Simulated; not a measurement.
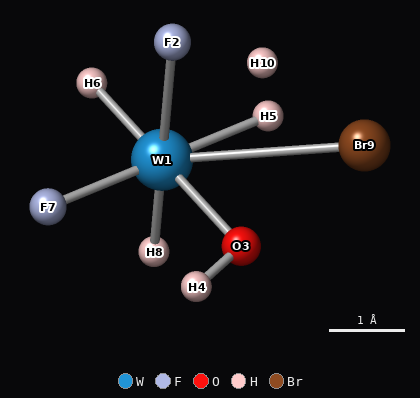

Figure 1. The structure as given in the input (ball-and-stick view, seen at a tilt; atoms are numbered from 1 in the order of the input). Sticks mark near contacts. Bond lengths as drawn: Br–W 2.87 Å, F–W 1.85 to 2.20 Å, H–O 1.01 Å, H–W 1.72 Å and O–W 1.94 Å.

# Run report: WH$_{5}$BrOF$_{2}$, geometry relaxation

The run: geometry relaxation of WH$_{5}$BrOF$_{2}$. Method and program: RKS revPBE-D4/def2-SVP.

The input holds or restrains some coordinates. It belongs to a series of runs on one base structure; here: pulled along the bonds that form and break, towards end A. Figures and captions count atoms from 1; the log counts them from 0 in places.

Input file:
```yaml
crystal:
  periodic: [false, false, false]
  atoms:
    - { symbol: W, position_ang: [0.0, 0.0, 0.0] }
    - { symbol: F, position_ang: [0.0, 0.0, 2.2] }
    - { symbol: O, position_ang: [1.94, 0.0, 0.0] }
    - { symbol: H, position_ang: [2.2771, -0.9519, -0.0197] }
    - { symbol: H, position_ang: [0.0, 1.72, 0.0] }
    - { symbol: H, position_ang: [-1.72, 0.0, 0.0] }
    - { symbol: F, position_ang: [0.0, -1.85, 0.0] }
    - { symbol: H, position_ang: [0.0, 0.0, -1.72] }
    - { symbol: Br, position_ang: [1.8861, 1.9648, 0.905] }
    - { symbol: H, position_ang: [0.861, 0.8969, 2.1051] }
basis:
  gaussian: { orbitals: def2-SVP }
hamiltonian:
  xc: revpbe
  dispersion: d4
relax:
  f_tol: 0.15
  max_steps: 25
  restrain:
    - { distance: [0, 8], at: 3.77, k: 30.0 }
    - { distance: [9, 1], at: 2.12, k: 30.0 }
    - { distance: [0, 1], at: 1.85, k: 30.0 }
    - { distance: [9, 8], at: 1.55, k: 30.0 }
```

Launch command:
```bash
dft run input.yaml --threads 4 --pin off --max-ram 5120MiB --backend cpu --events-out ev --progress --plain --runs-dir out
```

Log:
```
The last accepted step is kept in [file] (removed where the run ends without a failure and the disk answers)
Engine: dft, aarch64-unknown-linux-gnu
Functional definition: revPBE
  parameter kappa = 1.245
  parameter beta = 0.06672455060314922
  exchange = pbe_x(kappa = kappa, mu = beta*pi^2/3)
  correlation = pbe_c(beta = beta)
1381 factors; their error is unknown
mean field evaluation 1: about -79400.7964 eV, gradient 6.9e1 eV
mean field evaluation 2: about -79191.2331 eV, gradient 2.6e2 eV
mean field evaluation 4: about -79366.1098 eV, gradient 1.2e2 eV
mean field evaluation 8: about -79409.7526 eV, gradient 2.7e-2 eV
mean field evaluation 16: about -79396.0831 eV, gradient 5.3e1 eV
mean field evaluation 32: about -79409.5436 eV, gradient 1.0e0 eV
mean field -79409.64512404 eV, -2918.2506325179 hartree, gradient 1.1e-5 eV, S^2 0.000000; 4 other end points of the search recorded, 0 dependent functions left out
the calculation of the forces begins
reference -79409.64520545 eV, -2918.2506355096 hartree; 40, 40 occupied and 91, 91 virtual orbitals, 1381 factors
relax step   1: F+E_penalty+E_count = -79410.35813290 eV  Δ(F+E_penalty+E_count) = +0.000e0 eV  max|allowed force component| = 6.104e0 eV/Å  E_restraint = 27.31962439 eV  max|allowed force component, restraints' pulls added| = 2.419e1 eV/Å  Δτ_max = 0.0000 Å  (187 SCF iters, accepted)
  distance W 0 - Br 8 = 2.8700 Å
  distance H 9 - F 1 = 1.2469 Å
  distance W 0 - F 1 = 2.2000 Å
  distance H 9 - Br 8 = 1.9056 Å
these checks for a lower state are left out or cut short: starts, cluster_reference, orbital_swaps, neighbouring_geometries, increment
1381 factors; their error is unknown
mean field -79410.21004184 eV, -2918.2713928640 hartree, gradient 2.9e-5 eV, S^2 0.000000; 0 other end points of the search recorded, 0 dependent functions left out
[... from here on the field's lines of each further geometry are left out, up to the last ...]
relax step   2: F+E_penalty+E_count = -79410.90578690 eV  Δ(F+E_penalty+E_count) = -5.477e-1 eV  max|allowed force component| = 4.462e0 eV/Å  E_restraint = 13.27079671 eV  max|allowed force component, restraints' pulls added| = 1.830e1 eV/Å  Δτ_max = 0.1949 Å  (47 SCF iters, accepted)
relax step   3: F+E_penalty+E_count = -79411.69872505 eV  Δ(F+E_penalty+E_count) = -7.929e-1 eV  max|allowed force component| = 4.287e0 eV/Å  E_restraint = 4.36527778 eV  max|allowed force component, restraints' pulls added| = 9.821e0 eV/Å  Δτ_max = 0.1949 Å  (48 SCF iters, accepted)
relax step   4: F+E_penalty+E_count = -79412.81529848 eV  Δ(F+E_penalty+E_count) = -1.117e0 eV  max|allowed force component| = 3.653e0 eV/Å  E_restraint = 0.52010723 eV  max|allowed force component, restraints' pulls added| = 3.603e0 eV/Å  Δτ_max = 0.1949 Å  (47 SCF iters, accepted)
relax step   5: F+E_penalty+E_count = -79414.21918488 eV  Δ(F+E_penalty+E_count) = -1.404e0 eV  max|allowed force component| = 2.029e0 eV/Å  E_restraint = 0.05200635 eV  max|allowed force component, restraints' pulls added| = 1.772e0 eV/Å  Δτ_max = 0.1946 Å  (47 SCF iters, accepted)
relax step   6: F+E_penalty+E_count = -79415.09633530 eV  Δ(F+E_penalty+E_count) = -8.772e-1 eV  max|allowed force component| = 1.248e0 eV/Å  E_restraint = 0.08652082 eV  max|allowed force component, restraints' pulls added| = 1.181e0 eV/Å  Δτ_max = 0.1951 Å  (46 SCF iters, accepted)
relax step   7: F+E_penalty+E_count = -79415.43535925 eV  Δ(F+E_penalty+E_count) = -3.390e-1 eV  max|allowed force component| = 1.956e0 eV/Å  E_restraint = 0.08807009 eV  max|allowed force component, restraints' pulls added| = 1.242e0 eV/Å  Δτ_max = 0.1991 Å  (39 SCF iters, accepted)
relax step   8: F+E_penalty+E_count = -79415.58468974 eV  Δ(F+E_penalty+E_count) = -1.493e-1 eV  max|allowed force component| = 1.896e0 eV/Å  E_restraint = 0.05923608 eV  max|allowed force component, restraints' pulls added| = 7.131e-1 eV/Å  Δτ_max = 0.1943 Å  (39 SCF iters, accepted)
relax step   9: F+E_penalty+E_count = -79415.71371986 eV  Δ(F+E_penalty+E_count) = -1.290e-1 eV  max|allowed force component| = 1.425e0 eV/Å  E_restraint = 0.05582728 eV  max|allowed force component, restraints' pulls added| = 4.599e-1 eV/Å  Δτ_max = 0.1994 Å  (38 SCF iters, accepted)
relax step  10: F+E_penalty+E_count = -79415.85440420 eV  Δ(F+E_penalty+E_count) = -1.407e-1 eV  max|allowed force component| = 1.279e0 eV/Å  E_restraint = 0.06587579 eV  max|allowed force component, restraints' pulls added| = 7.346e-1 eV/Å  Δτ_max = 0.1950 Å  (39 SCF iters, accepted)
relax step  11: F+E_penalty+E_count = -79416.00180635 eV  Δ(F+E_penalty+E_count) = -1.474e-1 eV  max|allowed force component| = 1.132e0 eV/Å  E_restraint = 0.06310118 eV  max|allowed force component, restraints' pulls added| = 8.811e-1 eV/Å  Δτ_max = 0.1953 Å  (38 SCF iters, accepted)
relax step  12: F+E_penalty+E_count = -79416.11705424 eV  Δ(F+E_penalty+E_count) = -1.152e-1 eV  max|allowed force component| = 1.024e0 eV/Å  E_restraint = 0.05058915 eV  max|allowed force component, restraints' pulls added| = 4.845e-1 eV/Å  Δτ_max = 0.2000 Å  (38 SCF iters, accepted)
the calculation of the forces begins
reference -79415.56820283 eV, -2918.4683016485 hartree; 40, 40 occupied and 91, 91 virtual orbitals, 1381 factors
relax step  13: F+E_penalty+E_count = -79416.14875059 eV  Δ(F+E_penalty+E_count) = -3.170e-2 eV  max|allowed force component| = 9.706e-1 eV/Å  E_restraint = 0.04468421 eV  max|allowed force component, restraints' pulls added| = 8.075e-2 eV/Å  Δτ_max = 0.1628 Å  (38 SCF iters, accepted)
  distance W 0 - Br 8 = 3.7699 Å
  distance H 9 - F 1 = 2.1220 Å
  distance W 0 - F 1 = 1.8817 Å
  distance H 9 - Br 8 = 1.5056 Å
1381 factors; their error is unknown
mean field evaluation 160: about -79415.6758 eV, gradient 2.9e-1 eV
```

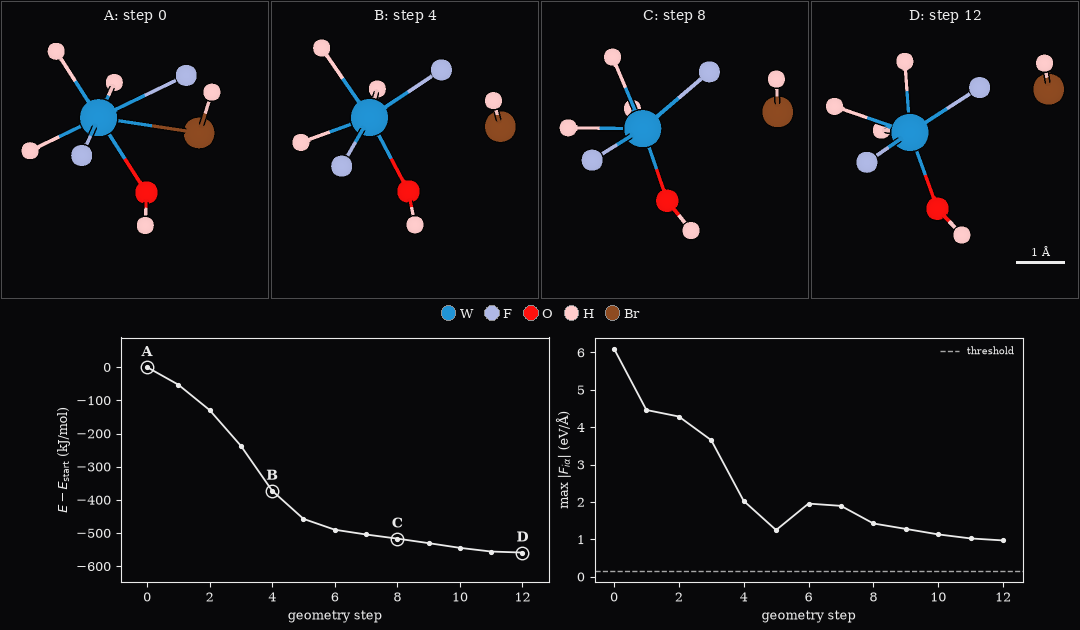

Figure 2. Frames of the restrained relaxation (ball-and-stick view, seen at a tilt) above the curves, on which the letters mark them (the first geometry is step 0 here and step 1 in the log).

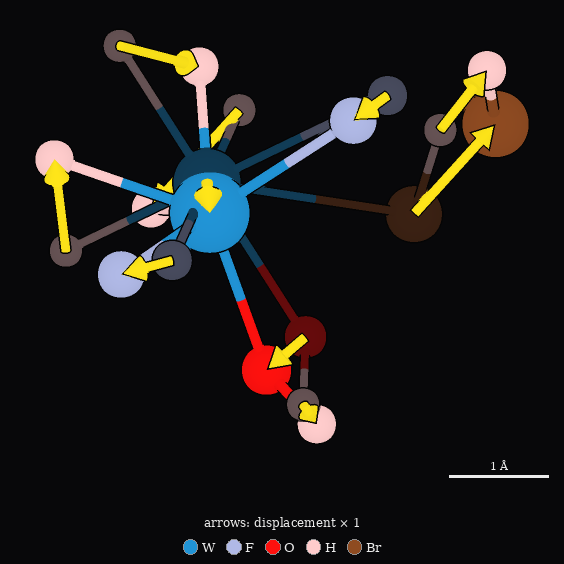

Figure 3. Start (faint) and end (solid) with the displacements as yellow arrows, at true length (ball-and-stick view, seen at a tilt). The two geometries are laid on each other by the best rigid fit. The largest move after the best rigid fit is that of H5, 1.36 Å. Largest moves by element: H 1.36 Å, Br 1.24 Å, F 0.57 Å, O 0.53 Å, W 0.42 Å. Among the contacts that change: W1–Br9 2.870 → 3.770 Å, Br9–H10 1.906 → 1.506 Å, W1–F2 2.200 → 1.882 Å, W1–F7 1.850 → 1.898 Å. Bonds break: W1–Br9 (2.87 → 3.77 Å). Among the angles that change: O3–W1–H6 180.0° → 122.6°, H5–W1–F7 180.0° → 127.1°, F2–W1–H8 180.0° → 128.2°. The energy falls by 558.7 kJ/mol in 12 geometry steps. Largest force component: 6.1 eV/Å at the start, 0.97 eV/Å at the end. (Atoms are counted from 1 in the order of the input.)

```
mean field -79415.56811923 eV, -2918.4682985761 hartree, gradient 1.7e-5 eV, S^2 0.000000; 1 other end points of the search recorded, 0 dependent functions left out
the calculation of the forces begins
reference -79415.56820283 eV, -2918.4683016485 hartree; 40, 40 occupied and 91, 91 virtual orbitals, 1381 factors
Total energy: -79416.14883419 eV, -2918.4896394574 hartree
Atom 0 at     0.164085    -0.373943     0.032644 Å, force    -0.005296    -0.006286    -0.970557 eV/Å
Atom 1 at     0.016285    -0.261973     1.905167 Å, force    -0.082400     0.013669     0.926148 eV/Å
Atom 2 at     1.989751    -0.230044    -0.525392 Å, force     0.045749    -0.029130    -0.046828 eV/Å
Atom 3 at     2.517300    -0.929652    -0.072409 Å, force     0.021860    -0.005902     0.012799 eV/Å
Atom 4 at     0.252741     0.880227    -1.085972 Å, force     0.010769    -0.007908     0.022086 eV/Å
Atom 5 at    -0.837012     0.973722     0.232966 Å, force     0.001595    -0.032641     0.006424 eV/Å
Atom 6 at    -0.286023    -2.185148    -0.312597 Å, force    -0.014346    -0.001146     0.005853 eV/Å
Atom 7 at    -1.062747    -0.247779    -1.120411 Å, force     0.010069    -0.003826     0.006833 eV/Å
Atom 8 at     1.685506     2.563981     1.839930 Å, force    -0.787945    -0.828846     0.674404 eV/Å
Atom 9 at     0.804314     1.590409     2.576475 Å, force     0.799944     0.902017    -0.637162 eV/Å
Dipole moment:     0.246608    -0.230111     0.229451 e Å
```

Trajectory as extended XYZ (Å, eV, eV/Å), 13 frames, from step=1 to step=13:
```
10
Properties=species:S:1:pos:R:3:forces:R:3 step=1 energy=-79410.35813
W     0.0000    0.0000    0.0000    3.0546   1.9764   1.7279
F     0.0000    0.0000    2.2000    1.1647   1.5609  -0.2311
O     1.9400    0.0000    0.0000    1.3877  -6.1036  -2.4787
H     2.2771   -0.9519   -0.0197    0.1794   0.3544  -0.2851
H     0.0000    1.7200    0.0000   -2.3098   0.9561  -1.4112
H    -1.7200    0.0000    0.0000   -0.8180  -0.1566  -0.1583
F     0.0000   -1.8500    0.0000   -1.0292  -1.9164  -0.3862
H     0.0000    0.0000   -1.7200   -0.2284   0.2726   0.1349
Br    1.8861    1.9648    0.9050   -0.8027   3.6875   3.4073
H     0.8610    0.8969    2.1051   -0.5982  -0.6312  -0.3197
10
Properties=species:S:1:pos:R:3:forces:R:3 step=2 energy=-79410.90579
W    -0.0720   -0.0854    0.0260    4.4615   3.2018   2.8457
F    -0.0702   -0.0697    2.1330    0.2526   0.9229  -0.8018
O     1.9335   -0.0348   -0.0148   -0.6195  -2.6935  -1.5958
H     2.2830   -0.9606   -0.0239    0.2792   0.0074  -0.1764
H    -0.0239    1.7227   -0.0137   -1.4427  -0.4512  -1.3552
H    -1.7341   -0.0028   -0.0014   -1.6759   0.1651  -0.4391
F    -0.0121   -1.8888   -0.0040   -0.8079  -3.3330  -0.9494
H    -0.0032    0.0021   -1.7165   -0.4266   0.1307   0.3563
Br    1.9696    2.0828    1.0358   -0.9608   1.0818   3.1325
H     0.9737    1.0143    2.0501    0.9401   0.9682  -1.0167
10
Properties=species:S:1:pos:R:3:forces:R:3 step=3 energy=-79411.69872
W    -0.1199   -0.1572    0.0695    4.2867   3.1478   2.4414
F    -0.1614   -0.1533    2.0651   -0.3533   0.5970  -0.5637
O     1.9155   -0.0494   -0.0308   -1.6188  -0.9109  -1.0792
H     2.2854   -0.9579   -0.0246    0.2406  -0.1954  -0.0951
H    -0.0329    1.7049   -0.0305   -0.6412  -1.2942  -1.0279
H    -1.7603    0.0028   -0.0098   -1.8294   0.6189  -0.6476
F    -0.0195   -1.9385   -0.0222   -0.1840  -3.7731  -1.2933
H    -0.0107    0.0022   -1.7079   -0.6345  -0.0001   0.6747
Br    2.0417    2.1723    1.1424   -0.9085   0.0480   2.7270
H     1.1062    1.1538    2.0191    1.6424   1.7619  -1.1363
10
Properties=species:S:1:pos:R:3:forces:R:3 step=4 energy=-79412.81530
W    -0.1516   -0.2347    0.1153    3.6533   1.2837   0.0667
F    -0.2336   -0.1899    2.0043   -0.6438   0.7009   1.0650
O     1.8674   -0.0516   -0.0547   -1.7998  -0.2881  -0.6189
H     2.2819   -0.9471   -0.0253   -0.0623   0.0865  -0.0249
H    -0.0295    1.6393   -0.0574   -0.1697  -1.6101  -0.4606
H    -1.8072    0.0357   -0.0375   -0.9561   0.8762  -0.6113
F    -0.0086   -2.0372   -0.0740    0.1185  -2.2452  -1.1666
H    -0.0395   -0.0025   -1.6788   -0.7832  -0.0008   0.7700
Br    2.1369    2.2847    1.2701   -0.6829  -0.2730   1.7020
H     1.2281    1.2832    2.0083    1.3259   1.4699  -0.7213
10
Properties=species:S:1:pos:R:3:forces:R:3 step=5 energy=-79414.21918
W    -0.0984   -0.3252    0.1587    2.0291  -0.2541  -0.2380
F    -0.2838   -0.1009    2.0280   -0.6614   0.6478   0.5895
O     1.8267   -0.0458   -0.1194   -1.2796  -0.0210  -0.3992
H     2.2699   -0.9266   -0.0273   -0.1264   0.1491   0.0635
H    -0.0250    1.4496   -0.1008   -0.1684  -0.9748  -0.3015
H    -1.7816    0.1458   -0.1077    0.6413   0.5888  -0.1782
F     0.0161   -2.1575   -0.1864   -0.1916  -0.8022  -0.9141
H    -0.1572   -0.0036   -1.6018   -0.5841  -0.0707   0.7966
Br    2.1932    2.3892    1.3989   -0.6985  -0.5214   1.0836
H     1.2841    1.3548    2.0282    1.0397   1.2584  -0.5023
10
Properties=species:S:1:pos:R:3:forces:R:3 step=6 energy=-79415.09633
W     0.0074   -0.4119    0.2201   -0.5298   0.0191  -1.2482
F    -0.3466    0.0029    2.0378   -0.3321   0.2928   0.3324
O     1.8180   -0.0381   -0.1978   -0.0148  -0.0949  -0.3062
H     2.2754   -0.9013   -0.0196    0.1141   0.2351   0.0689
H    -0.0689    1.3070   -0.1591   -0.0357  -0.8461  -0.0467
H    -1.6188    0.2527   -0.1188    1.1112  -0.0584   0.2498
F    -0.0326   -2.2427   -0.3218   -0.3507   0.2393  -0.3347
H    -0.2606   -0.0173   -1.4821   -0.1536  -0.3552   0.8357
Br    2.1914    2.4438    1.4747   -0.7058  -0.6248   0.8404
H     1.2793    1.3846    2.0371    0.8973   1.1930  -0.3913
10
Properties=species:S:1:pos:R:3:forces:R:3 step=7 energy=-79415.43536
W     0.0790   -0.4479    0.2371   -1.5984  -0.4534  -1.9564
F    -0.3618    0.0515    2.0121   -0.0829   0.1479   0.6250
O     1.8412   -0.0449   -0.3010    0.6378  -0.4894   0.0069
H     2.3470   -0.8508    0.0184    0.0126   0.5707  -0.2075
H    -0.0758    1.2040   -0.2248    0.2405  -0.5334   0.0409
H    -1.4562    0.3158   -0.0584    0.6595  -0.2954   0.2112
F    -0.1871   -2.2401   -0.4474   -0.0275   0.7492   0.3759
H    -0.3418   -0.1176   -1.4057    0.0578  -0.1205   0.5430
Br    2.1591    2.4736    1.5271   -0.7167  -0.6763   0.7697
H     1.2405    1.4361    2.1130    0.8173   1.1006  -0.4087
10
Properties=species:S:1:pos:R:3:forces:R:3 step=8 energy=-79415.58469
W     0.0888   -0.4536    0.2112   -0.1936  -0.7953  -1.8957
F    -0.3366    0.0461    1.9740   -0.1838   0.2417   1.1259
O     1.8541   -0.0787   -0.4211    0.4702  -0.7005   0.4523
H     2.4250   -0.7998   -0.0045   -0.3223   0.6485  -0.4390
H     0.0264    1.1460   -0.3273    0.0033  -0.1217  -0.0344
H    -1.3808    0.3370   -0.0320    0.1167   0.0229   0.1199
F    -0.2948   -2.2331   -0.4177    0.0116   0.4977   0.3117
H    -0.4282   -0.1550   -1.3731    0.0338  -0.0906   0.0947
Br    2.1020    2.4659    1.5738   -0.7378  -0.6923   0.8477
H     1.1882    1.5050    2.2870    0.8020   0.9897  -0.5831
10
Properties=species:S:1:pos:R:3:forces:R:3 step=9 energy=-79415.71372
W     0.1018   -0.4587    0.1614   -0.2071  -0.2380  -1.4248
F    -0.2390   -0.0204    1.9635   -0.1985   0.0722   1.0028
O     1.8827   -0.1125   -0.4435    0.1580  -0.1199   0.0776
H     2.4755   -0.7989   -0.0480   -0.0111   0.0177  -0.1009
H     0.1142    1.0945   -0.4987    0.0247  -0.1602  -0.0481
H    -1.3016    0.4766    0.0585    0.1795   0.0240   0.0372
F    -0.3457   -2.2353   -0.3941    0.1264   0.2346   0.1882
H    -0.5535   -0.2129   -1.3773   -0.1305  -0.0699   0.0752
Br    2.0287    2.4556    1.6291   -0.7955  -0.6222   0.8931
H     1.0809    1.5917    2.4194    0.8541   0.8616  -0.7002
10
Properties=species:S:1:pos:R:3:forces:R:3 step=10 energy=-79415.85440
W     0.1131   -0.4335    0.1202   -0.3497   0.3628  -1.2791
F    -0.1719   -0.0950    1.9610   -0.1773  -0.1041   0.7257
O     1.9230   -0.1336   -0.4403   -0.1640   0.1906  -0.1295
H     2.5100   -0.8394   -0.1001    0.1535  -0.3074   0.1593
H     0.1905    1.0623   -0.6680   -0.0248  -0.3016  -0.1295
H    -1.2154    0.6281    0.1034    0.3595  -0.0116   0.1279
F    -0.3189   -2.2257   -0.3537    0.1746   0.0175   0.0870
H    -0.7370   -0.2733   -1.3511   -0.0062  -0.0343   0.2927
Br    1.9659    2.4546    1.6967   -0.9102  -0.6432   0.9029
H     0.9849    1.6354    2.5023    0.9446   0.8314  -0.7575
10
Properties=species:S:1:pos:R:3:forces:R:3 step=11 energy=-79416.00181
W     0.1146   -0.3979    0.0861   -0.2460   0.6840  -1.1321
F    -0.1235   -0.1500    1.9534   -0.1372  -0.2050   0.5139
O     1.9489   -0.1480   -0.4255   -0.3118   0.2298  -0.2009
H     2.5103   -0.8817   -0.1043    0.1302  -0.2998   0.2308
H     0.2107    1.0147   -0.8563   -0.0216  -0.3859   0.0372
H    -1.1295    0.7759    0.1801    0.4210  -0.1221  -0.0522
F    -0.2421   -2.2190   -0.3171    0.0755   0.0285   0.0066
H    -0.8759   -0.2911   -1.3187    0.0775  -0.0843   0.4823
Br    1.9144    2.4599    1.7598   -0.9199  -0.6562   0.7814
H     0.9165    1.6172    2.5127    0.9324   0.8109  -0.6671
10
Properties=species:S:1:pos:R:3:forces:R:3 step=12 energy=-79416.11705
W     0.1432   -0.3638    0.0543   -0.1298   0.2747  -1.0241
F    -0.0821   -0.2084    1.9248   -0.0778  -0.0455   0.6901
O     1.9742   -0.1855   -0.4947   -0.1734   0.0994  -0.0783
H     2.5142   -0.9124   -0.1129    0.0527  -0.1111   0.1240
H     0.2247    0.9497   -1.0085    0.0210  -0.1986   0.0119
H    -0.9796    0.9078    0.1899    0.1912  -0.1009  -0.0115
F    -0.2313   -2.1981   -0.2604    0.0101   0.0424  -0.0470
H    -0.9904   -0.3017   -1.2227    0.1195  -0.0334   0.2796
Br    1.8152    2.5051    1.8423   -0.9057  -0.8031   0.6822
H     0.8561    1.5871    2.5583    0.8921   0.8762  -0.6268
10
Properties=species:S:1:pos:R:3:forces:R:3 step=13 energy=-79416.14875
W     0.1641   -0.3739    0.0326   -0.0053  -0.0063  -0.9706
F     0.0163   -0.2620    1.9052   -0.0824   0.0137   0.9261
O     1.9898   -0.2300   -0.5254    0.0457  -0.0291  -0.0468
H     2.5173   -0.9297   -0.0724    0.0219  -0.0059   0.0128
H     0.2527    0.8802   -1.0860    0.0108  -0.0079   0.0221
H    -0.8370    0.9737    0.2330    0.0016  -0.0326   0.0064
F    -0.2860   -2.1851   -0.3126   -0.0143  -0.0011   0.0059
H    -1.0627   -0.2478   -1.1204    0.0101  -0.0038   0.0068
Br    1.6855    2.5640    1.8399   -0.7879  -0.8288   0.6744
H     0.8043    1.5904    2.5765    0.7999   0.9020  -0.6372
```

Key numbers:

```csv
quantity,value
outcome,converged under the restraints of the input
total energy,−79416.1488 eV
mean-field energy,−79415.5682 eV
"largest force (length of the vector) at the end, held atoms and coordinates included",1.364 eV/Å
hardware,"4 threads of Arm Neoverse V2, 24 GiB of memory available, shared host"
wall time,29 s (CPU time 1.8 min)
peak memory,0.21 GiB
```
